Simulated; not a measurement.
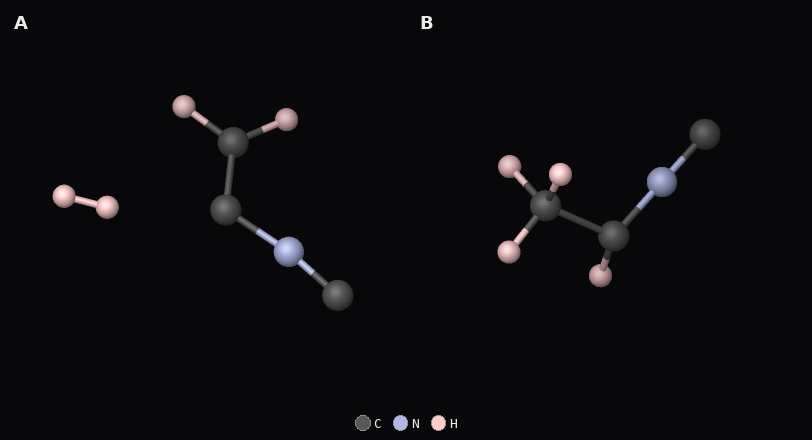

2 stationary structures of one formula. The species has charge −1 and is a spin singlet. Geometries: PBE-D4/def2-SVPD. Electronic energies: PBE-D4/def2-SVPD, without zero-point energy. No frequency run is at hand to confirm each as a minimum. Each is one conformer, not always the lowest.

Which is lowest in energy, and by how much?

B is lowest (C1); A lies 118.2 kJ/mol above it (Cs).

Of two timed runs behind this (inputs of 8 atoms), the shorter needed 22 s of wall time and the longer 75 s, on 2 threads of Arm Neoverse V1. The hosts were shared, so the times are rough. The program was a development build.
